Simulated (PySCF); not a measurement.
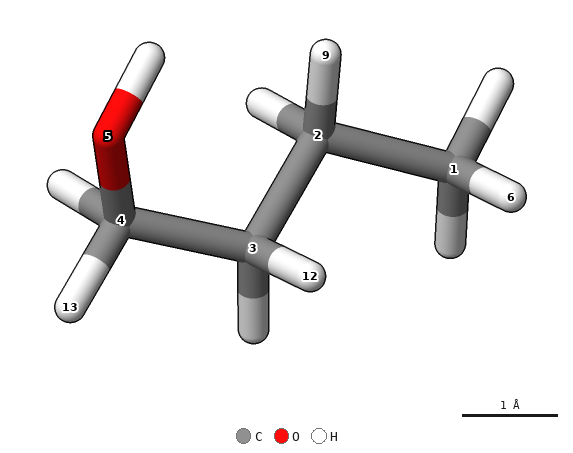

This is the input geometry for a relaxation of C$_{4}$H$_{10}$O. A stick model, seen at a tilt.

The start comes from GFN2-xTB. Its atoms were then displaced at random by about 0.01 Å.

Level of theory: PBE0-D3(BJ)/def2-SVP geometry optimisation, gas phase (PySCF 2.14.0, density-fitted response routines).

```xyz
15

C     2.0947   -0.0132   -0.1605
C     0.6359    0.4421   -0.4506
C    -0.3799   -0.6534   -0.0981
C    -1.7696   -0.2720   -0.4370
O    -2.3300    0.7361    0.3755
H     2.1921   -0.2283    0.8857
H     2.3394   -0.8680   -0.7525
H     2.7879    0.8135   -0.4188
H     0.4249    1.3547    0.1494
H     0.5378    0.6928   -1.4982
H    -0.1151   -1.5652   -0.6256
H    -0.2933   -0.8653    0.9860
H    -2.4871   -1.1235   -0.2854
H    -1.8812    0.0204   -1.4860
H    -1.7720    1.5118    0.3031
```

Predict the outcome.

Answer. After 7 geometry steps the energy has fallen by 3.64 kcal/mol. The atom that moves furthest after the best rigid fit is H15 (0.19 Å). Largest moves by element: H 0.19 Å, O 0.10 Å, C 0.06 Å. Near-neighbour distances that change, for instance: C3–C4 1.480 → 1.521 Å, C1–C2 1.556 → 1.520 Å, C1–H6 1.072 → 1.102 Å, C2–H10 1.082 → 1.106 Å. Among the angles between lasting bonds that change: O5–C4–H13 102.1° → 106.3°, H6–C1–H7 111.1° → 107.4°, C3–C4–H14 112.6° → 109.5°. Cost: 30 s on 1 thread of Arm Neoverse V2, on a shared host.

History of the run:

```tsv
step	E − E(0), kcal/mol
0	0.00
1	-3.28
2	-3.55
3	-3.59
4	-3.60
5	-3.62
6	-3.64
7	-3.64
```

Final geometry:

```xyz
15

C     2.0787    0.0210   -0.1495
C     0.6405    0.4286   -0.4244
C    -0.3699   -0.6695   -0.1204
C    -1.8110   -0.2704   -0.3963
O    -2.2553    0.7976    0.3998
H     2.2166   -0.2579    0.9075
H     2.3694   -0.8492   -0.7598
H     2.7835    0.8360   -0.3736
H     0.3974    1.3193    0.1827
H     0.5358    0.7377   -1.4808
H    -0.1301   -1.5676   -0.7173
H    -0.2835   -0.9644    0.9400
H    -2.4780   -1.1185   -0.1755
H    -1.9330   -0.0480   -1.4774
H    -1.7766    1.5879    0.1320
```

The end point in the same view:

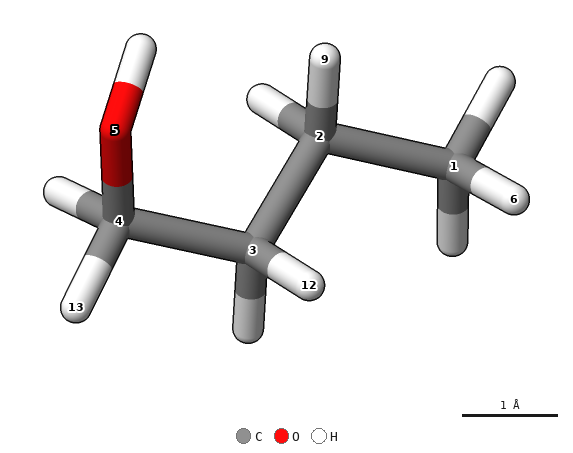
